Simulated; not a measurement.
Te2W (2H monolayer), computed twice by G0W0.

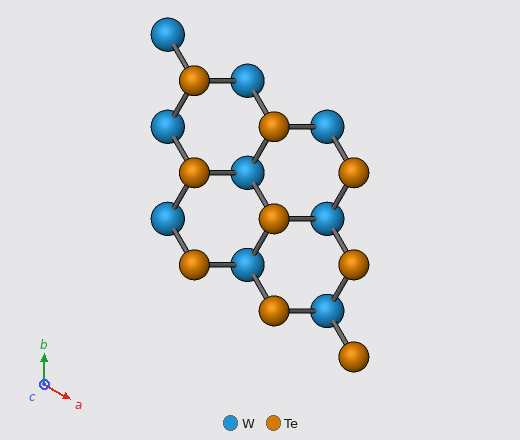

The structure (tungsten blue, tellurium orange). 3×3×1 cells are drawn.

The cell holds 3 atoms: 1 W and 2 Te. Its edges and angles: a = 3.450 Å, b = 3.450 Å, c = 30.500 Å, α = 90.0°, β = 90.0°, γ = 120.0°. Vacuum lies along c.

```xyz
3
Lattice="3.4502 0.0000 0.0000 -1.7251 2.9880 0.0000 0.0000 0.0000 30.5000" Properties=species:S:1:pos:R:3
W     0.0000    1.9920   15.2500
Te    1.7251    0.9960   17.0733
Te    1.7251    0.9960   13.4267
```

The structure was relaxed with PBEsol-D3(BJ). The runs that relaxed it are not among those shown. Spin-orbit coupling is left out unless a run names it. PAW set soft_2, made with PBE.

The first (start PBEsol, 9×9×1 mesh, 418 empty bands, screening to 70 eV; 1 × NVIDIA H100 80GB HBM3 (shared by 6 runs) with 3 threads of AMD EPYC 7R13 (Zen 3), shared host) gave, on its mesh: starting gap 1.36 eV, G0W0 gap 1.90 eV, mean of 1 + 4πα/V (set by the cell height) 3.68, 76 s.

The second gave: starting gap 1.36 eV, G0W0 gap 1.88 eV, mean of 1 + 4πα/V (set by the cell height) 3.72, 35 s.

Question: What was changed in the input? Choose among start, files, mesh, bands and cutoff, frequency model or another key.

Changed: empty bands from 418 to 167 and screening cutoff (eV) from 70.0 to 38. The starting gap stayed, which rules out the functional and points to the GW step. Other changes could give like numbers; this is the one that was made.

Limits: not at the basis limit; coarse mesh for a sheet; no spin-orbit coupling.

[Paths, hosts, dates, memory and timing lines, banners, echoed tables and standing remarks are left out of the program output.]

[Logs are printed without paths, hosts, clocks, repeated set-up lines and the standing remarks that a program may print on its own settings, such as how far it seeks lower states.]

[Runs of the session that timed out or met a known fault of the program may be left out.]

[Cells called generated may have been cut or substituted from an entry of the Crystallography Open Database or the Materials Project.]

[Hosts, paths, dates, database ids (printed as entryN), source tags and the programs' standing remarks are cut or masked in the printed files.]
